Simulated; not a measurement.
**What MgSnO3 (model cell, started as cubic perovskite with Sn in the octahedra) distorts into**

Aim: this structure of MgSnO3 (model cell, started as cubic perovskite with Sn in the octahedra) is to be tested for unstable modes, and one is followed downhill.

Program: an electronic-structure code. Level of theory: DFT PBEsol, scalar-relativistic, plane waves, PAW; PAW set soft_1. Results are calculated unless marked as measured.

The structure was built from a prototype and need not be the compound's stable phase.

## Step 1: Set-up

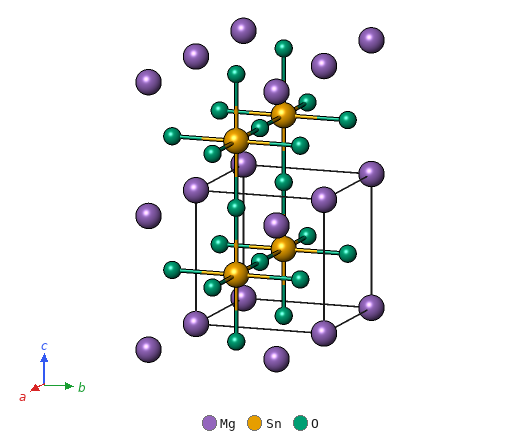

The starting structure, seen slightly off an axis (magnesium purple, tin orange, oxygen teal). 2×1×2 cells are drawn. Some periodic images of atoms are drawn too.

Coordinates:

```cif
data_structure
_symmetry_space_group_name_H-M 'Pm-3m'
_symmetry_Int_Tables_number 221
_cell_length_a 3.9859
_cell_length_b 3.9859
_cell_length_c 3.9859
_cell_angle_alpha 90.000
_cell_angle_beta 90.000
_cell_angle_gamma 90.000
_cell_volume 63.32
loop_
_atom_site_label
_atom_site_type_symbol
_atom_site_symmetry_multiplicity
_atom_site_Wyckoff_symbol
_atom_site_fract_x
_atom_site_fract_y
_atom_site_fract_z
_atom_site_occupancy
Mg1 Mg 1 a 0.00000 0.00000 0.00000 1
Sn1 Sn 1 b 0.50000 0.50000 0.50000 1
O1 O 3 c 0.50000 0.50000 0.00000 1
```

## Step 2: The dispersion

The cell comes from relaxations at this level that are not shown. Stability and thermal properties need the whole zone. Linear response on a 2×2×2 q mesh gives force constants as far as a supercell of that size would, and the tensors from the zone-centre run are typed in so that the long-range dipole term is interpolated apart.

input.yaml

```yaml
crystal:
  lattice:
    - [3.9858775945, 0.0, 0.0]
    - [0.0, 3.9858775945, 0.0]
    - [0.0, 0.0, 3.9858775945]
  atoms:
    - { symbol: Mg, position: [0.0, 0.0, 0.0] }
    - { symbol: Sn, position: [0.5, 0.5, 0.5] }
    - { symbol: O, position: [0.5, 0.5, 0.0] }
    - { symbol: O, position: [0.5, 0.0, 0.5] }
    - { symbol: O, position: [0.0, 0.5, 0.5] }
kpoints:
  mp_grid: { grid: [12, 12, 12] }
hamiltonian:
  xc: pbesol
  pseudopotentials: { kind: paw, paw: { folder: soft_1 }, xc_functional: pbe }
scf:
  occupations: { method: fixed }
output:
  eigenvalues: true
phonons:
  method: dfpt
  qmesh: [2, 2, 2]
  temperatures: { t_max: 1000, t_step: 50 }
  qpath:
    path:
      - [[0.0, 0.0, 0.0], [0.0, 0.5, 0.0], [0.5, 0.5, 0.0], [0.0, 0.0, 0.0], [0.5, 0.5, 0.5], [0.0, 0.5, 0.0]]
      - [[0.5, 0.5, 0.5], [0.5, 0.5, 0.0]]
    npoints: 10
  non_analytic_term:
    high_frequency_dielectric_tensor: [[4.2923, 0.0, 0.0], [0.0, 4.2923, 0.0], [0.0, 0.0, 4.2923]]
    born_effective_charges:
      - { species: Mg, tensor: [[2.6599, 0.0, 0.0], [0.0, 2.6599, 0.0], [0.0, 0.0, 2.6599]] }
      - { species: Sn, tensor: [[3.9691, 0.0, 0.0], [0.0, 3.9691, 0.0], [0.0, 0.0, 3.9691]] }
      - { species: O, tensor: [[-1.7405, 0.0, 0.0], [0.0, -1.7405, 0.0], [0.0, 0.0, -3.1479]] }
      - { species: O, tensor: [[-1.7405, 0.0, 0.0], [0.0, -3.1479, 0.0], [0.0, 0.0, -1.7405]] }
      - { species: O, tensor: [[-3.1479, 0.0, 0.0], [0.0, -1.7405, 0.0], [0.0, 0.0, -1.7405]] }
    source: "zone-centre run at this cell"
```

Started as:

```bash
> dft run input.yaml --threads 8 --pin off --max-ram 16384MiB --backend cpu --events-out ev --progress --plain --runs-dir out
```

Numbers of over 12 decimals in the logs are rounded to 6 here.

The log of the run:

```text
Engine: dft, aarch64-unknown-linux-gnu
Pseudopotentials: kind: paw
Pseudopotential: Mg, paw, valence charge 10, recommended cutoff 420 eV (normal), soft_1/Mg.paw
Pseudopotential: Sn, paw, valence charge 14, recommended cutoff 420 eV (normal), soft_1/Sn.paw
Pseudopotential: O, paw, valence charge 6, recommended cutoff 420 eV (normal), soft_1/O.paw
Functional definition: PBEsol
  exchange = pbesol_x
  correlation = pbesol_c
Crystal: 5 atoms, lattice volume = 63.325 Å³
Basis set: ecut = 420 eV, 1237 PW (Γ), exchange–correlation on 54×54×54 points (8 copies of the dense FFT grid, shifted against one another)
Bands: 26, of which v1, the nominal top of the filled ones, is band 21 counted from 1 (20 counted from 0)
Symmetry: 48 space group operations
k-points: 84 of 1728
Non-local potential: Mg, projectors of the file, l = 0: 3, l = 1: 2, l = 2: 1
Non-local potential: Sn, projectors of the file, l = 0: 2, l = 1: 2, l = 2: 2, l = 3: 1
Non-local potential: O, projectors of the file, l = 0: 2, l = 1: 2, l = 2: 1
PAW form: soft (Blöchl's): semilocal exchange-correlation on the pseudo side does not see the compensation charge
PAW frozen core: Mg, regenerated for the run's functional, and the local potential with it (the file was generated under x = pbe(κ = 0.804, μ = 0.219515), c = pbe(β = 0.066725))
PAW frozen core: Sn, regenerated for the run's functional, and the local potential with it (the file was generated under x = pbe(κ = 0.804, μ = 0.219515), c = pbe(β = 0.066725))
PAW frozen core: O, regenerated for the run's functional, and the local potential with it (the file was generated under x = pbe(κ = 0.804, μ = 0.219515), c = pbe(β = 0.066725))
PAW one-centre angular grid: Mg, 110 points (default); XC on 64 Gauss nodes
PAW one-centre angular grid: Sn, 590 points (default); XC on 64 Gauss nodes
PAW one-centre angular grid: O, 110 points (default); XC on 64 Gauss nodes
Initial density: superposition of atomic densities (chi_scale 0.1, normalization cell, long waves kept (reshape's long-wave potential 0.02 eV rms))
Initial wavefunctions: pseudopotential atomic-orbital guess
Functional: x = pbesol(κ = 0.804, μ = 0.123457), c = pbesol(β = 0.046)
SCF iter   1: F=—  HF=-9544.735854 eV  |F-HF|=—  |Δ(HF+E_count)|=         —  Δρ=6.62e-2  dr2=2.04e0  ethr=3.10e-3  ⟨swp⟩=4.4  Hψ=9447  notcnv=0  defer=238
preconditioner: auto → Resta (q_TF=auto, 2.548 Å⁻¹)  ε∞=3.4  [insulator: Δε(μ)=1.338 eV  Ē_g=17.431 eV  n_scr=18 (ndim 8)  ℏωp=27.2 eV  f_vac=0.000  ε∞_Penn≈3.4]
SCF iter   2: F=—  HF=-9544.437803 eV  |F-HF|=—  |Δ(HF+E_count)|=   2.98e-1  Δρ=3.40e-2  dr2=3.93e-1  ethr=3.10e-3  ⟨swp⟩=3.0  Hψ=4724  notcnv=0  defer=234
SCF iter   3: F=—  HF=-9544.444301 eV  |F-HF|=—  |Δ(HF+E_count)|=   6.50e-3  Δρ=1.05e-2  dr2=7.51e-2  ethr=9.35e-4  ⟨swp⟩=2.3  Hψ=3803  notcnv=0  defer=243
SCF iter   4: F=—  HF=-9544.443783 eV  |F-HF|=—  |Δ(HF+E_count)|=   5.18e-4  Δρ=2.11e-3  dr2=2.34e-3  ethr=1.79e-4  ⟨swp⟩=2.0  Hψ=2988  notcnv=0  defer=244
SCF iter   5: F=—  HF=-9544.445056 eV  |F-HF|=—  |Δ(HF+E_count)|=   1.27e-3  Δρ=6.33e-4  dr2=3.32e-4  ethr=5.56e-6  ⟨swp⟩=2.4  Hψ=3244  notcnv=0  defer=244
SCF iter   6: F=—  HF=-9544.445061 eV  |F-HF|=—  |Δ(HF+E_count)|=   5.67e-6  Δρ=1.19e-4  dr2=6.25e-6  ethr=7.91e-7  ⟨swp⟩=2.0  Hψ=3061  notcnv=0  defer=244
SCF iter   7: F=—  HF=-9544.445064 eV  |F-HF|=—  |Δ(HF+E_count)|=   2.58e-6  Δρ=2.08e-5  dr2=2.22e-7  ethr=1.49e-8  ⟨swp⟩=2.3  Hψ=3364  notcnv=0  defer=85
SCF iter   8: F=—  HF=-9544.445063 eV  |F-HF|=—  |Δ(HF+E_count)|=   5.22e-7  Δρ=2.70e-6  dr2=3.28e-9  ethr=5.28e-10  ⟨swp⟩=2.2  Hψ=3857  notcnv=0  defer=85
SCF iter   9: F=—  HF=-9544.445063 eV  |F-HF|=—  |Δ(HF+E_count)|=  9.28e-10  Δρ=7.89e-7  dr2=3.73e-10  ethr=7.81e-12  ⟨swp⟩=2.0  Hψ=3724  notcnv=0  defer=85
SCF iter  10: F=—  HF=-9544.445063 eV  |F-HF|=—  |Δ(HF+E_count)|=  8.55e-11  Δρ=2.00e-7  dr2=2.40e-11  ethr=1.00e-12  ⟨swp⟩=2.0  Hψ=3614  notcnv=0  defer=85
SCF iter  11: F=-9544.445063 eV  HF=-9544.445063 eV  |F-HF|=0.00e0  |Δ(HF+E_count)|=  9.09e-12  Δρ=4.23e-8  dr2=7.53e-13  ethr=1.00e-12  ⟨swp⟩=12.3  Hψ=12540  notcnv=0
SCF 1 converged in 11 iterations: F = -9544.445063 eV  dr2 = 7.53e-13
  greatest PAW one-centre occupation: 1.000 electrons in one spin orbital (limit 2), on the Mg atom at site 0 (counted from 0), in its partial waves of l = 0
NSCF: frozen V_eff on 84 k-points
NSCF: frozen V_eff on 343 k-points
DFPT response loops at q = (0, 0, 0) (fractional): preconditioner auto → Resta (q_TF=auto, 2.548 Å⁻¹)  ε∞=7.9 (no band partly filled); β = 1.00, the filter's whole step (`scf.mixing.beta` (0.50) is not read by the response loops at its default; to damp them type it under 1.00, their step now; it binds the ground state too); Broyden in place of MSR1
NSCF: frozen V_eff on 686 k-points
DFPT response loops at q = (0, 0, -0.5) (fractional): mixed as the last ones told, above
NSCF: frozen V_eff on 686 k-points
DFPT response loops at q = (0, -0.5, -0.5) (fractional): mixed as the last ones told, above
NSCF: frozen V_eff on 686 k-points
DFPT response loops at q = (-0.5, -0.5, -0.5) (fractional): mixed as the last ones told, above
SCF converged after 11 iterations
Free energy (F): -9544.445063 eV
Harris-Foulkes:  -9544.445063 eV  (|F-HF|=0.00e0)
Internal energy: -9544.445063 eV  (E = F + TS)
E sigma→0 (E₀):  -9544.445063 eV
Fermi energy:    7.770896 eV
--- Per-component energies (eV) ---
  E_band       = -427.224257
  E_kinetic    = 747.495413
  E_local      = -3613.334387  (includes V_loc(G=0)·N_el)
  E_nonlocal   = 502.095595
  E_hartree    = 1414.811600
  E_xc         = -362.253769
  E_vxc        = -386.009636  (∫ρ·V_xc dr)
  E_paw        = -5064.152236  (= ΣΔE_a)
  E_vpaw       = -507.096881  (= ΣTr[D̂ρ^β])
  E_aug_tail   = 0.002413  (compensation charges beyond the density's cutoff)
  E_ewald      = -3169.559258
  E_core_change = 0.449566  (= ΣΔE_core)
  E_smearing   = -0.000000  (= −TS)
  E_closure    = -0.000000  (closes the sum)
  Σ components = -9544.445063   (vs F -9544.445063, Δ=0.00e0)
--- Band table (eV; the first three rows and the last of 84) ---
  k-point 0: bands = [... 17 lower, 6.5373, 6.6502, 6.6502, 6.6502, 8.7445, 10.3816, 16.7264, 16.7264, ... 1 higher]
  k-point 1: bands = [... 17 lower, 6.5257, 6.6158, 6.6370, 6.6370, 9.0060, 10.5674, 16.4230, 16.8410, ... 1 higher]
  k-point 2: bands = [... 17 lower, 6.4734, 6.5247, 6.6201, 6.6201, 9.5782, 11.1054, 15.8278, 17.1628, ... 1 higher]
  k-point 83: bands = [... 17 lower, 7.1930, 7.7709, 7.7709, 7.7709, 10.4172, 15.2963, 15.2963, 15.2963, ... 1 higher]
--- Phonons (Γ-DFPT): 4 representative perturbations + reference (Σ response iterations 15) ---
  ASR residual: 5.868e-5 → 0.000e0 eV/Å²; symmetrization residual: 4.224e-6 eV/Å²
  ASR residual per site (eV/Å²): 5.87e-5 1.18e-5 3.83e-5 3.83e-5 3.83e-5
  Γ frequencies (cm⁻¹): -249.28 -249.28 -249.28 -189.03 -189.03 -189.03 0.00 0.00 0.00 230.33 230.33 230.33 777.94 777.94 777.94
--- Phonons (arbitrary-q DFPT): 4 irreducible q on the 2×2×2 mesh ---
  q = [0.0000, 0.0000, 0.0000] (star 1, of the zone-centre solve; hermiticity 2.62e-7, symmetrization 1.90e-12): -249.28 -249.28 -249.28 -189.03 -189.03 -189.03 -0.00 -0.00 0.00 230.33 230.33 230.33 777.94 777.94 777.94
  q = [0.0000, 0.0000, -0.5000] (star 3, 9 solved perturbations in 2646 linear systems a pass and spin channel, the states on 343 of 1728 k-point pairs; hermiticity 2.09e-7, symmetrization 3.28e-13): -227.13 -227.13 -151.25 -151.25 -149.15 155.74 155.74 167.82 167.82 186.59 209.15 359.55 779.16 779.16 834.16
  q = [0.0000, -0.5000, -0.5000] (star 3, 9 solved perturbations in 2646 linear systems a pass and spin channel, the states on 343 of 1728 k-point pairs; hermiticity 4.09e-7, symmetrization 1.34e-13): -322.92 -242.74 -242.74 -144.83 -57.71 -57.71 148.08 202.77 202.77 316.86 362.50 362.50 651.57 781.61 864.82
  q = [-0.5000, -0.5000, -0.5000] (star 1, 4 solved perturbations in 931 linear systems a pass and spin channel, the states on 343 of 1728 k-point pairs; hermiticity 3.92e-8, symmetrization 2.06e-13): -325.45 -325.45 -325.45 -223.06 -223.06 -223.06 295.84 295.84 295.84 349.07 349.07 349.07 649.71 649.71 891.20
  sum rule: each row above includes the acoustic sum rule's correction from the zone centre's row sums; it moved no ω² by more than (0.81 cm⁻¹)²
  mesh force constants: q→R imaginary residual 6.34e-18; ASR residual 5.868e-5 → 0.000e0 eV/Å²; symmetrization residual 4.974e-14 eV/Å²
  interpolated dispersion: 63 rows × 15 modes
  density of states and harmonic sums: on the 16×16×16 q-mesh, interpolated from the force constants of a 2×2×2 supercell (with the dipole–dipole term of supplied tensors)
  largest difference from the sums on the solved wave vectors: F 9.11e-2 eV, S 1.38e-4 and C_V 4.61e-5 eV/K
  zero-point energy: 0.239637 eV/cell   skipped modes (ω ≤ 0): 904, of them read as no rigid motion or as one in doubt: 901 (5.459e0 modes/cell left out, lowest -325.45 cm⁻¹)   left out of the sums: 3.64e-1 of the cell's modes: C_V's classical limit lies that fraction below 3 k_B per atom; for a crystal, a wire or a layer, F and S can be off by more, and a phonons.interpolated_qmesh denser along its periods is the remedy for the sampling
```

It took 3.7 min on 8 threads of Arm Neoverse V2, shared host; peak memory 1.6 GiB; 23 min of CPU time.

This step gave:

- gap on the k-mesh: 0.9736 eV
- volume per atom: 12.66 Å³
- sum-rule residual before enforcement: 5.87e-5 eV/Å²
- lowest frequency on the path: -325.5 cm⁻¹
- point group: m-3m
- highest frequency on the path or at a solved wavevector: 891.3 cm⁻¹
- highest optical mode at the zone centre (no LO-TO term): 777.9 cm⁻¹
- lowest optical zone-centre mode: -249.3 cm⁻¹
- lowest mode on the q mesh (acoustic modes at Γ apart): -325.4 cm⁻¹

Frequencies (cm⁻¹) solved at each irreducible wavevector; negative means imaginary. Frequencies by wavevector, by row:

```
q in reciprocal lattice units  star  mode 1  mode 2  mode 3  mode 4  mode 13  mode 14  mode 15
                        0 0 0     1  -249.3  -249.3  -249.3    -189    777.9    777.9    777.9
                     0 0 -0.5     3  -227.1  -227.1  -151.2  -151.2    779.2    779.2    834.2
                  0 -0.5 -0.5     3  -322.9  -242.7  -242.7  -144.8    651.6    781.6    864.8
               -0.5 -0.5 -0.5     1  -325.4  -325.4  -325.4  -223.1    649.7    649.7    891.2
```

Interpolated from a 2×2×2 q mesh, rough between the solved points, with the LO-TO term (at Γ the limit along the path; where Γ stands inside the path, tables give the limit on arrival). The phonon branches at the labelled points (cm⁻¹):

```
    point  branch 1  branch 2  branch 3  branch 4  branch 12  branch 13  branch 14  branch 15
        Γ      -249      -249      -189      -189        316        778        778        858
        X      -227      -227      -151      -151        360        779        779        834
        M      -323      -243      -243      -145        362        652        782        865
        Γ      -249      -249      -189      -189        316        778        778        858
        R      -326      -326      -326      -223        349        650        650        891
        X      -227      -227      -151      -151        360        779        779        834
jump to R      -326      -326      -326      -223        349        650        650        891
        M      -323      -243      -243      -145        362        652        782        865
```

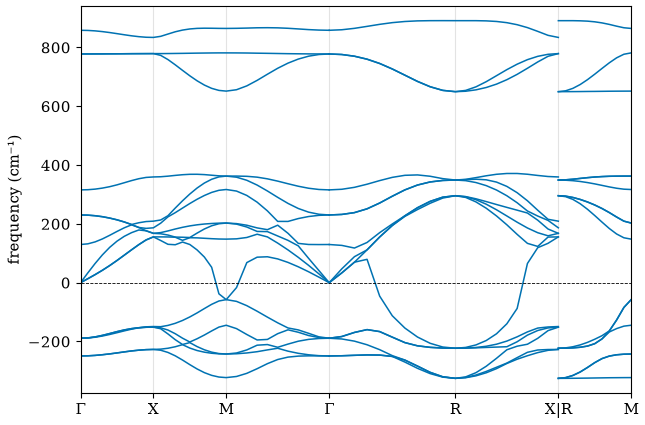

Phonon branches along the path.

Symmetry leaves 4 wavevectors to solve. The lowest mode among them, the acoustic zeros apart, lies at q = (-0.5, -0.5, -0.5) and is imaginary, 325.4i cm⁻¹, so the energy falls along it.

## Step 3: The mode frozen in, largest atomic shift 0 Å

The mode followed lies at q = (-0.5, -0.5, -0.5) with frequency 325.5i cm⁻¹ and is 3-fold degenerate, the softest among the wavevectors solved. At small amplitude the distorted cell has space group no. 167 by a symmetry search on the positions. The undistorted cell that holds it gives the zero of energy on the same k mesh.

System of this step: MgSnO3 (model cell, started as cubic perovskite with Sn in the octahedra). It takes space group Pm-3m (No. 221, cubic). Conventional cell: a = 3.986 Å, b = 3.986 Å, c = 3.986 Å, α = 90.00°, β = 90.00°, γ = 90.00°. Mg has 12 O at 2.82 Å nearest. Nearest to Sn lie 6 O at 1.99 Å. Nearest to O lie 2 Sn at 1.99 Å. Farther neighbours and most contacts between anions are not listed.

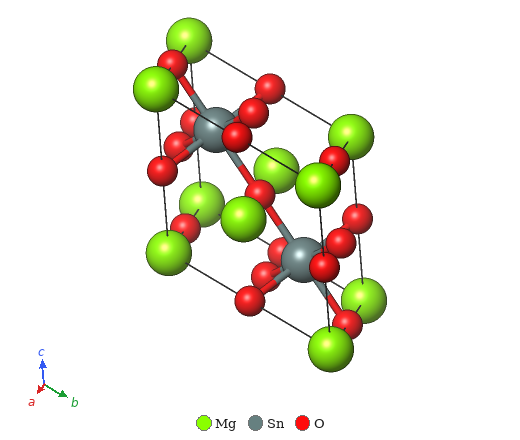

The cell of this step (magnesium green, tin teal, oxygen red). Some periodic images of atoms are drawn too.

input.yaml

```yaml
crystal:
  lattice:
    - [3.9858775945, 3.9858775945, 0.0]
    - [3.9858775945, 0.0, 3.9858775945]
    - [3.9858775945, 0.0, -3.9858775945]
  atoms:
    - { symbol: Mg, position: [0.0, 0.0, 0.0] }
    - { symbol: Mg, position: [0.0, 0.5, 0.5] }
    - { symbol: Sn, position: [0.5, 0.25, 0.75] }
    - { symbol: Sn, position: [0.5, 0.75, 0.25] }
    - { symbol: O, position: [0.5, 0.0, 0.0] }
    - { symbol: O, position: [0.5, 0.5, 0.5] }
    - { symbol: O, position: [0.0, 0.5, 0.0] }
    - { symbol: O, position: [0.0, 0.0, 0.5] }
    - { symbol: O, position: [0.5, 0.0, 0.5] }
    - { symbol: O, position: [0.5, 0.5, 0.0] }
kpoints:
  mp_grid: { grid: [6, 6, 6] }
hamiltonian:
  xc: pbesol
  pseudopotentials: { kind: paw, paw: { folder: soft_1 }, xc_functional: pbe }
scf:
  occupations: { method: gaussian, width: 0.02 }
output:
  forces: true
  stress: true
  eigenvalues: true
```

The log of the run:

```text
[...]
Crystal: 10 atoms, lattice volume = 126.649 Å³
Basis set: ecut = 420 eV, 2445 PW (Γ), exchange–correlation on 80×80×80 points (8 copies of the dense FFT grid, shifted against one another)
Bands: 52, of which v1, the nominal top of the filled ones, is band 42 counted from 1 (41 counted from 0)
Symmetry: 96 space group operations
[...]
k-points: 16 of 216
[...]
k-point 0: bands = [... 38 lower, 7.1931, 7.7709, 7.7709, 7.7709, 8.7446, 10.3817, 10.4172, 15.2963, ... 3 higher]
  k-point 1: bands = [... 38 lower, 6.8480, 7.6178, 7.6178, 7.6862, 9.4042, 10.7393, 10.9091, 14.8340, ... 3 higher]
  k-point 2: bands = [... 38 lower, 6.9062, 7.3613, 7.3613, 7.4642, 10.5546, 11.4643, 12.1527, 13.9876, ... 3 higher]
  k-point 15: bands = [... 38 lower, 6.5603, 6.8289, 6.8806, 7.4949, 12.2127, 12.4038, 13.2856, 14.2021, ... 3 higher]
[key lines of the parts left out:]
SCF converged after 7 iterations
Free energy (F): -19088.890351 eV
Fermi energy:    8.257935 eV
P = ⅓ Tr σ = -0.0007 GPa (-0.007 kbar)
```

It took 1.2 s on 8 threads; peak memory 0.6 GiB.

This step gave:

| Item | Value |
| --- | --- |
| pressure | -6.86e-4 GPa |
| gap on the k-mesh | 0.9737 eV |
| energy from the undistorted cell | 0 meV/atom |

At this level the gap is 0.97 eV on the k-mesh of the self-consistent run, which can miss the band edges.

## Step 4: The mode frozen in, largest atomic shift 0.6 Å

The atoms are moved along the unstable eigenvector, the largest shift by 0.6 Å, with the cell fixed.

input.yaml, the sections that differ from step 3:

```yaml
crystal:
  lattice:
    - [3.9858775945, 3.9858775945, 0.0]
    - [3.9858775945, 0.0, 3.9858775945]
    - [3.9858775945, 0.0, -3.9858775945]
  atoms:
    - { symbol: Mg, position: [0.0, 0.0, 0.0] }
    - { symbol: Mg, position: [0.0, 0.5, 0.5] }
    - { symbol: Sn, position: [0.5, 0.25, 0.75] }
    - { symbol: Sn, position: [0.5, 0.75, 0.25] }
    - { symbol: O, position: [0.3935581792, 0.0, 0.0] }
    - { symbol: O, position: [0.6064418208, 0.5, 0.5] }
    - { symbol: O, position: [0.0, 0.6064418208, 0.0] }
    - { symbol: O, position: [0.0, -0.1064418208, 0.5] }
    - { symbol: O, position: [0.3935581792, 0.1064418208, 0.5] }
    - { symbol: O, position: [0.6064418208, 0.3935581792, 0.0] }
# kpoints, hamiltonian, scf, output: as in step 3
```

The log of the run:

```text
[...]
Crystal: 10 atoms, lattice volume = 126.649 Å³
Basis set: ecut = 420 eV, 2445 PW (Γ), exchange–correlation on 80×80×80 points (8 copies of the dense FFT grid, shifted against one another)
Bands: 52, of which v1, the nominal top of the filled ones, is band 42 counted from 1 (41 counted from 0)
Symmetry: 12 space group operations
[...]
k-points: 32 of 216
[...]
k-point 0: bands = [... 38 lower, 6.5934, 6.8277, 6.9099, 6.9099, 8.5108, 12.4871, 13.0302, 14.1710, ... 3 higher]
  k-point 1: bands = [... 38 lower, 6.5623, 6.5623, 6.8874, 6.8874, 9.2440, 12.6571, 13.0541, 14.0345, ... 3 higher]
  k-point 2: bands = [... 38 lower, 6.5352, 6.5352, 6.6951, 6.6951, 10.4481, 12.6219, 13.1834, 14.1443, ... 3 higher]
  k-point 31: bands = [... 38 lower, 6.5574, 6.5574, 6.7495, 6.7495, 12.0796, 12.0796, 13.3240, 13.3240, ... 3 higher]
[key lines of the parts left out:]
SCF converged after 7 iterations
Free energy (F): -19092.781257 eV
Fermi energy:    7.741543 eV
P = ⅓ Tr σ = -12.1039 GPa (-121.039 kbar)
```

Elapsed: 2.1 s, on 8 threads; peak memory 0.65 GiB; 14 s of CPU time.

This step gave:

* pressure: -12.10 GPa
* gap on the k-mesh: 1.539 eV
* energy from the undistorted cell: -389.1 meV/atom

The energy, extrapolated to zero smearing, is -389.09 meV/atom against the undistorted cell.

The run ends at a pressure of -12.10 GPa, with forces up to 1.0 eV/Å.

[end of part 1 of 2]

[Logs are printed without paths, hosts, clocks, repeated set-up lines and the standing remarks that a program may print on its own settings, such as how far it seeks lower states.]

[Hosts, paths, dates, database ids (printed as entryN), source tags and the programs' standing remarks are cut or masked in the printed files.]
